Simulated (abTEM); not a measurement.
# Be₂B seen along [001] in a scanning transmission electron microscope

Be₂B, cubic, space group Fm3̄m (No. 225), with a = 4.582 Å. Multislice simulation (abTEM) with 100 keV electrons focused to a probe of 21 mrad half-angle, through 37 Å of crystal along [001], with the atoms at rest. The potential is that of free atoms plus the change by bonding from a PBE density from GPAW (a 550 eV cutoff and 9 × 9 × 9 k-points). The annular bright-field detector collects from 10 to 21 mrad. Columns that are equal by symmetry are averaged.

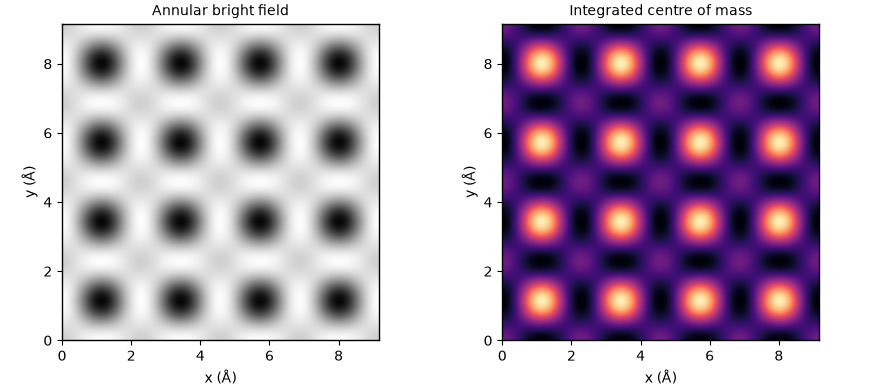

In the annular bright field atoms are dark: the Be column lies about 9 % under the open gap. B hardly shows in this way. The integrated centre-of-mass signal is built from the deflection of the beam and is bright on the atoms; here the Be column is the brightest and B the faintest of the columns. In the length of one repeat the Be column holds two atoms and the B column one.

The run says nothing on whether this crystal structure is the stable one.

The run (abTEM, STEM image, Be2B) took 16 s on 1 thread of Intel Xeon at 2.80GHz (Skylake/Cascade Lake), shared host.
